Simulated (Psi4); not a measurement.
# PBE0/def2-SVP (core potential, ints tolerance 1e-12, sweep point 6) run of GaH2I (SMILES [H][Ga]([H])[I])

Aim: the vertical ionisation energy of GaH2I at PBE0/def2-SVP (core potential, ints tolerance 1e-12, sweep point 6), from 2 runs. 

The results are computed with Psi4 1.11.

4 further runs of the same task are left out: 4 set aside as unsound or not needed.

## (1) The structure to begin with

GaH2I has 4 atoms, charge 0, and is taken as a singlet. SMILES: `[H][Ga]([H])[I]`. The shape comes from GFN2-xTB, which is rough for such elements, and wasn't checked as a minimum.

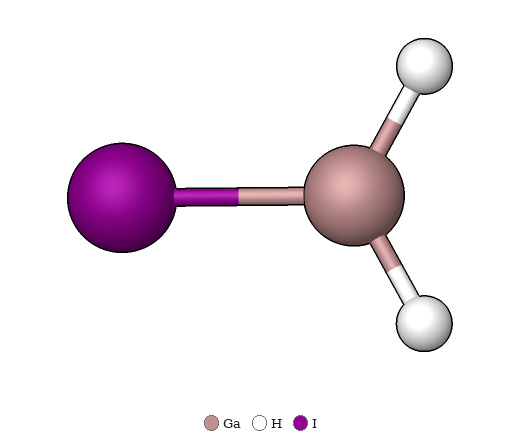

Viewed from a chosen angle; gallium pink, hydrogen white, iodine purple.

## (2) A single-point energy at PBE0/def2-SVP (core potential, ints tolerance 1e-12, sweep point 6)

Input file calc.dat:

```
memory 1600 mb

molecule m {
  0 1
  Ga     0.125100     0.209820     0.002750
  H      1.676440     0.160550     0.011130
  H     -0.650930     1.553690    -0.020940
  I     -1.150610    -1.924050     0.007060
  units angstrom
  symmetry c1
}

set {
  basis def2-SVP
  puream true
  scf_type direct
  dft_radial_points 99
  dft_spherical_points 590
  ints_tolerance 1e-12
  maxiter 60
}

energy_value = energy('pbe0')
```

Run with:

```
$ psi4 -i calc.dat -o calc.out -n 1
```

calc.out:

```text
[...]
    !!!  WARNING: ECP capability is in beta. Please check occupations closely.  !!!
[...]
  Running in c1 symmetry.
[...]
  Nuclear repulsion =  193.825322198848625
[...]
  Multiplicity = 1
[...]
  Nalpha       = 29
  Nbeta        = 29
[...]
    Number of basis functions: 68
[...]
   @DF-RKS iter   1: -2221.51497044189910   -4.40735e+00   3.64666e-02 ADIIS/DIIS
[...]
   @RKS iter  11: -2223.29962260516550   -5.61158e-09   1.61595e-07 DIIS
[...]
    Orbital Energies [Eh]
    ---------------------
    Doubly Occupied:
       1A   -372.900089     2A    -46.068581     3A    -40.795893
       4A    -40.792776     5A    -40.791542     6A     -6.894207
       7A     -5.593238     8A     -4.907455     9A     -4.900214
      10A     -4.897853    11A     -3.867872    12A     -3.859883
      13A     -3.855785    14A     -1.934987    15A     -1.932878
      16A     -1.930887    17A     -1.924577    18A     -1.924452
      19A     -0.893444    20A     -0.890080    21A     -0.886184
      22A     -0.884464    23A     -0.883744    24A     -0.706276
      25A     -0.473734    26A     -0.342932    27A     -0.331348
      28A     -0.290163    29A     -0.274741
[...]
  @RKS Final Energy: -2223.29962260516550
   => Energetics <=
    Nuclear Repulsion Energy =            193.8253221988486246
    One-Electron Energy =               -3589.2902417993745985
    Two-Electron Energy =                1246.1332697347470457
    DFT Exchange-Correlation Energy =     -73.9679727393864823
    Empirical Dispersion Energy =           0.0000000000000000
    VV10 Nonlocal Energy =                  0.0000000000000000
    Total Energy =                      -2223.2996226051654958
[...]
 Multipole Moments:
 ------------------------------------------------------------------------------------
     Multipole            Electronic (a.u.)      Nuclear  (a.u.)        Total (a.u.)
 ------------------------------------------------------------------------------------
 L = 1.  Multiply by 2.5417464519 to convert [e a0] to [Debye]
 Dipole X            :        -30.1915495           30.4506138            0.2590643
 Dipole Y            :        -50.4972052           50.9314981            0.4342929
 Dipole Z            :          0.1235670           -0.1197740            0.0037930
 Magnitude           :                                                    0.5057065
[...]
```

Run time: 6.6 s. Hardware: 1 thread of INTEL XEON PLATINUM 8581C at 2.30GHz (Emerald Rapids), shared host; peak memory 0.58 GiB.

## (3) The doublet cation

Input file gah2i.inp:

```
memory 1.6 GB

molecule geom {
  1 2
  Ga     0.125100     0.209820     0.002750
  H      1.676440     0.160550     0.011130
  H     -0.650930     1.553690    -0.020940
  I     -1.150610    -1.924050     0.007060
  symmetry c1
}

set globals {
  basis def2-SVP
  reference uks
  puream true
  scf_type direct
  dft_radial_points 99
  dft_spherical_points 590
  ints_tolerance 1e-12
  maxiter 150
}

e_tot, wfn = energy('pbe0', return_wfn=True)
```

Run with:

```
$ psi4 -i gah2i.inp -o gah2i.out -n 1
```

gah2i.out:

```text
[...]
    !!!  WARNING: ECP capability is in beta. Please check occupations closely.  !!!
[...]
  Running in c1 symmetry.
[...]
  Nuclear repulsion =  193.825322198848625
[...]
  Multiplicity = 2
[...]
  Nalpha       = 29
  Nbeta        = 28
[...]
    Number of basis functions: 68
[...]
   @DF-UKS iter   1: -2221.21016479342188   -4.10254e+00   3.63042e-02 ADIIS/DIIS
[...]
   @UKS iter  15: -2222.94253767132705   -4.59568e-09   2.38651e-07 DIIS
[...]
   @S^2 Observed:                7.544547763E-01
[...]
    Orbital Energies [Eh]
    ---------------------
    Alpha Occupied:
       1A   -373.119676     2A    -46.288548     3A    -41.015326
       4A    -41.013123     5A    -41.011535     6A     -7.178180
       7A     -5.812532     8A     -5.195740     9A     -5.184721
      10A     -5.176741    11A     -4.085870    12A     -4.080213
      13A     -4.075040    14A     -2.222669    15A     -2.220921
      16A     -2.213999    17A     -2.205609    18A     -2.204915
      19A     -1.112616    20A     -1.109023    21A     -1.104789
      22A     -1.104124    23A     -1.103764    24A     -0.984702
      25A     -0.693796    26A     -0.583125    27A     -0.571401
      28A     -0.540377    29A     -0.536351
    Alpha Virtual:
[...]
  @UKS Final Energy: -2222.94253767132705
   => Energetics <=
    Nuclear Repulsion Energy =            193.8253221988486246
    One-Electron Energy =               -3575.1852242901959471
    Two-Electron Energy =                1232.1636674578915063
    DFT Exchange-Correlation Energy =     -73.7463030378705753
    Empirical Dispersion Energy =           0.0000000000000000
    VV10 Nonlocal Energy =                  0.0000000000000000
    Total Energy =                      -2222.9425376713261358
[...]
 Multipole Moments:
 ------------------------------------------------------------------------------------
     Multipole            Electronic (a.u.)      Nuclear  (a.u.)        Total (a.u.)
 ------------------------------------------------------------------------------------
 L = 1.  Multiply by 2.5417464519 to convert [e a0] to [Debye]
 Dipole X            :        -30.0764034           30.4506138            0.3742105
 Dipole Y            :        -50.3052035           50.9314981            0.6262946
 Dipole Z            :          0.1215017           -0.1197740            0.0017276
 Magnitude           :                                                    0.7295762
[...]
```

Run time: 9.9 s. Hardware: 1 thread of INTEL XEON PLATINUM 8581C at 2.30GHz (Emerald Rapids), shared host; peak memory 0.58 GiB.

## (4) What came out

Level: PBE0/def2-SVP (core potential, ints tolerance 1e-12, sweep point 6).

| quantity | value |
| --- | --- |
| singlet GaH2I: total energy | -2223.29962 Eh |
| singlet GaH2I: dipole moment | 1.29 D |
| singlet GaH2I: HOMO energy | -7.48 eV |
| singlet GaH2I: LUMO energy | -1.97 eV |
| singlet GaH2I: HOMO–LUMO gap | 5.50 eV |
| doublet cation: total energy | -2222.94254 Eh |
| doublet cation: HOMO energy (highest over α and β) | -14.39 eV |
| doublet cation: LUMO energy (lowest over α and β) | -11.91 eV |
| doublet cation: ⟨S²⟩ | 0.754 |
| vertical ionisation energy (to the doublet cation) | 9.717 eV |

What this shows: The vertical ionisation energy comes to 9.72 eV (938 kJ/mol). The negative HOMO energy of the first species, 7.48 eV, lies 2.24 eV below that difference.
